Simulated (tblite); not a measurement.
Frequency calculation, with input and output: C$_{3}$H$_{13}$NSi$_{4}$

The run: frequency calculation of C$_{3}$H$_{13}$NSi$_{4}$. Method and program: GFN2-xTB harmonic vibrations, gas phase (tblite 0.8.0).

It belongs to a series of runs on one base structure; here: H on Si replaced by CH2SiH3.

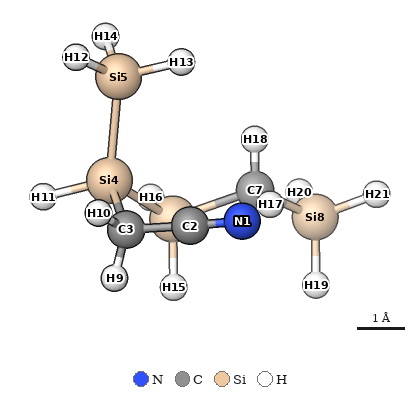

*The structure (ball-and-stick view, seen at a tilt; atoms are numbered from 1 in the order of the input).*

Bond lengths as drawn: C–C 1.42 Å, C–H 1.09 Å, C–N 1.15 Å, C–Si 1.90 to 1.95 Å, H–Si 1.46 to 1.48 Å and Si–Si 2.33 Å.

The input:
```
{"job": {"kind": "ir", "xc": "GFN2-xTB", "basis": "xTB"}, "charge": 0, "multiplicity": 1}
N     -1.346282    -2.183264     1.423690
C     -1.793873    -1.715737     0.477707
C     -2.295205    -1.085018    -0.693265
Si    -1.367162     0.600799    -0.995336
Si    -2.071863     2.067821     0.669070
Si     0.906387     0.114241    -1.182171
C      1.604346    -0.214645     0.554097
Si     3.448116    -0.662486     0.638230
H     -2.145892    -1.753293    -1.542310
H     -3.366957    -0.919781    -0.576892
H     -1.955673     0.981622    -2.300940
H     -3.518479     2.311815     0.684808
H     -1.718479     1.579558     2.003126
H     -1.430265     3.374069     0.493770
H      1.181337    -1.055120    -2.032127
H      1.624042     1.245570    -1.788987
H      1.030022    -1.020479     1.013621
H      1.430952     0.665439     1.176340
H      3.719281    -1.825118    -0.208956
H      4.239223     0.476456     0.163449
H      3.817504    -0.965505     2.022604
```

The first line tells a small driver script what to run in tblite; the rest is the geometry in Å.

Run on 1 CPU thread, shared host.

Launch command:
```bash
OMP_NUM_THREADS=1 python <driver script> task.json out
```

What the program printed:
```
mode    cm-1     km/mol
  1      22.5      0.79
  2      34.1      1.11
  3      38.3      2.53
  4      45.5      0.73
  5      59.7      1.72
  6      81.3      1.17
  7     113.3      0.97
  8     113.7      5.73
  9     128.2      0.55
 10     166.2      4.60
 11     206.1      8.40
 12     370.2     11.20
 13     373.3      4.88
 14     379.3      7.76
 15     420.0     23.01
 16     424.3     23.37
 17     471.7     10.23
 18     481.3     17.89
 19     491.1     11.73
 20     516.0     34.68
 21     544.1     17.33
 22     561.6    393.28
 23     626.3     32.02
 24     652.5    439.91
 25     689.8    111.13
 26     698.5    112.30
 27     720.3    106.70
 28     728.0    171.55
 29     778.2    227.57
 30     785.0    244.22
 31     791.1    211.31
 32     792.8    394.25
 33     803.1    394.31
 34     809.3     85.54
 35     820.5    118.33
 36     824.7    157.88
 37    1025.6     14.76
 38    1033.9      2.25
 39    1074.5      0.42
 40    1150.4    115.09
 41    1154.7     63.37
 42    1421.2      8.50
 43    1455.1      0.20
 44    2081.9    320.87
 45    2171.5    274.83
 46    2183.9    125.49
 47    2219.9    332.73
 48    2232.3    217.75
 49    2243.8    447.67
 50    2251.6    177.97
 51    2255.0    510.39
 52    2260.1    219.54
 53    2389.9    261.32
 54    2958.1     33.89
 55    2969.1     17.93
 56    2976.4      7.40
 57    2979.5      6.99
```

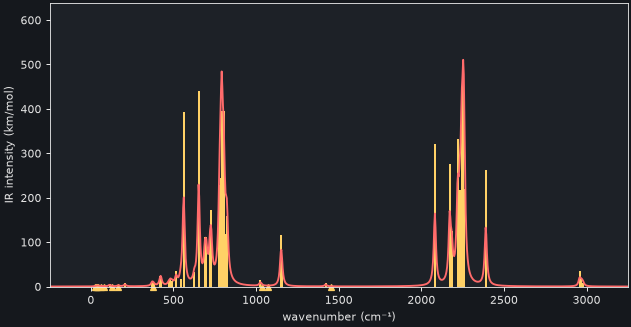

*Harmonic infrared spectrum, unscaled: sticks (degenerate modes added up, dark ones marked on the axis) with a Lorentzian envelope of 16 cm⁻¹ full width, scaled to the tallest stick.*

57 modes from 22 to 2980 cm⁻¹, none imaginary. The strongest line is at 2255 cm⁻¹ (510 km/mol).

Results in brief:

```csv
quantity,value
outcome,converged
total energy,−620.8878 eV
zero-point energy,84.4170 kcal/mol
wall time,1.4 s
peak memory,0.18 GiB
```

Hardware used: one thread of Arm Neoverse V1. The machine was shared with other jobs.
